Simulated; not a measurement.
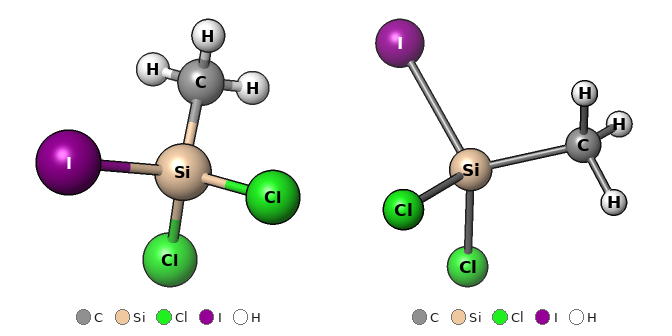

The same structure drawn twice, from different directions.

The geometry was computed by an optimisation with PBE0-D4/def2-TZVP.

Description:

It has 8 atoms: 1 carbon, 3 hydrogen, 2 chlorine, 1 iodine and 1 silicon (CH₃Cl₂ISi). SMILES: `C[Si](Cl)(Cl)I`. It has no ring. This geometry has Cs symmetry. Coordination: 1 C tetrahedral; 1 Si tetrahedral.

More results for the same structure follow; atom numbers are the same in all pictures, views and colours differ.

**Geometry**

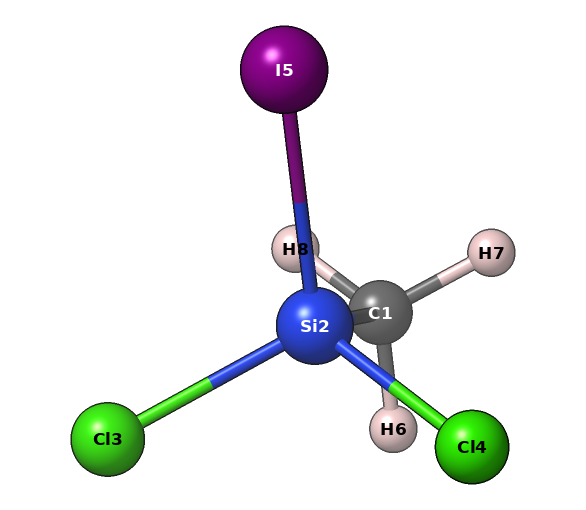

C1 lies behind Si2. The molecule seen a little off the Si2–C1 bond, Si2 in front. Atoms fade into the background with distance from the viewer.

> What is the torsion angle I5–Si2–C1–H6? The sign is positive where the front bond must turn clockwise to cover the back bond.

180°, antiperiplanar (anti). The bonds about Si2–C1 are staggered.

**Dipole moment**

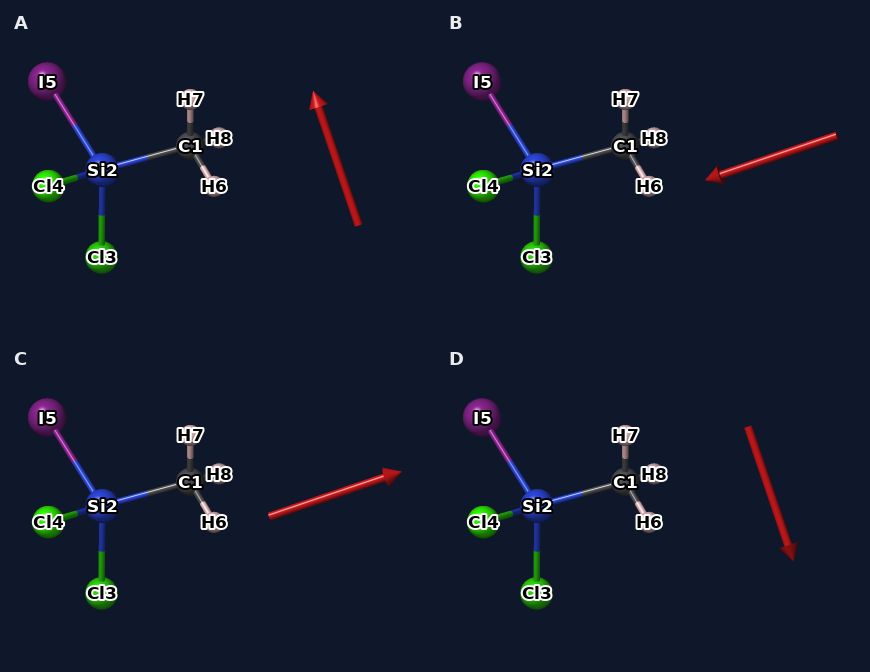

The same molecule four times, each with an arrow. Properties computed with RKS PBE-D4/def2-TZVPP, core potentials on I.

> Which arrow points along the dipole moment, from the negative to the positive end?

C. The dipole moment is 1.78 D; it points from the side of Cl3, Cl4, I5 to the side of H6, H7, H8 (the outermost atoms at the two ends).

**Levels of theory compared**

Program: an electronic-structure code.

Compare HOMO energy (eV) at these levels: B97M-V/def2-TZVPP; BHLYP-D4/def2-TZVPP; BLYP-D4/def2-TZVPP; HSE06-D4/def2-TZVPP; PBE-D4/def2-TZVPP; PBE0-D4/def2-QZVPP; ωB97M-V/def2-TZVPP; ωB97X-V/def2-TZVPP.

```
              level  HOMO energy (eV)
  B97M-V/def2-TZVPP             −7.08
BHLYP-D4/def2-TZVPP             −8.91
 BLYP-D4/def2-TZVPP             −6.57
HSE06-D4/def2-TZVPP             −7.54
  PBE-D4/def2-TZVPP             −6.76
 PBE0-D4/def2-QZVPP             −7.96
 ωB97M-V/def2-TZVPP            −10.06
 ωB97X-V/def2-TZVPP            −10.21
```

**Thermal motion**

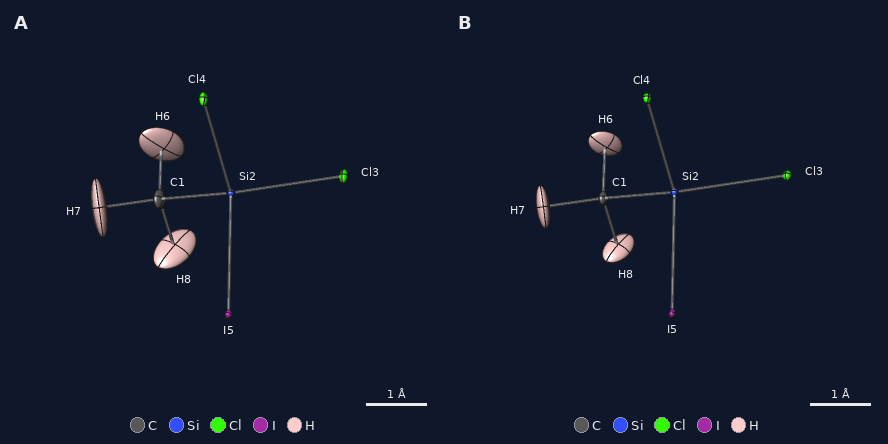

Displacement ellipsoids at the 50 % level, scaled by 0.7, from the internal vibrations of the free molecule (harmonic, no overall translation or rotation; no half-axis is drawn under 0.075 Å). Vibrations computed with RKS PBE0-D4/def2-TZVP, core potentials on I. One panel is for 298 K, the other for 600 K.

> Which panel is for 600 K?

A.

> How much does the mean-square displacement of C1 grow, and why?

U_eq goes from 0.0085 to 0.0160 Å², a factor of 1.9. Modes below kT (417 cm⁻¹ at 600 K) grow about in proportion to T, and the lowest lies at 119 cm⁻¹; the mean-square amplitude of a mode is its zero-point value times coth(ħω/2kT), which comes close to 1 only above about 3kT.

**Vibrations**

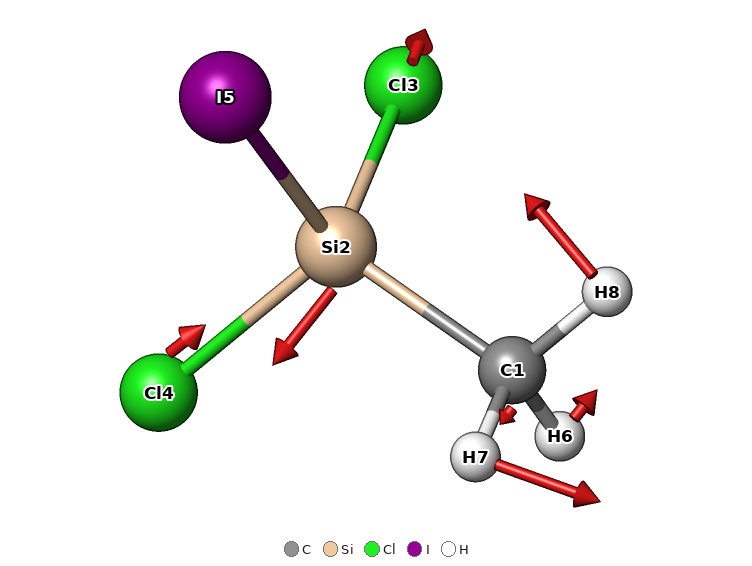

The arrows show one normal mode. Harmonic vibrations computed with RKS PBE0-D4/def2-TZVP, core potentials on I at a stationary point of the same level.

> Estimate its harmonic wavenumber.

577 cm⁻¹; it is mode 9 of 18 counted from the lowest.

Time and hardware: 9 of the runs behind this (inputs of 8 atoms) needed 1.4 to 96 s of wall time each (median 5.5 s), on 4 threads of Intel Xeon Platinum 8581C. Of these: BLYP-D4/def2-TZVPP single point, 1.4 s; BHLYP-D4/def2-TZVPP single point, 2.9 s; B97M-V/def2-TZVPP single point, 5 s; PBE0-D4/def2-QZVPP single point, 6.5 s; wB97M-V/def2-TZVPP single point, 7.5 s; PBE0-D4/def2-TZVP vibrational analysis, 96 s. Launch command: `dft run in.yaml --threads 4 --pin off --events-out ev --progress --plain --max-ram 10444MiB`. This isn't a like-for-like benchmark. The hosts were shared, and the program was a development build.
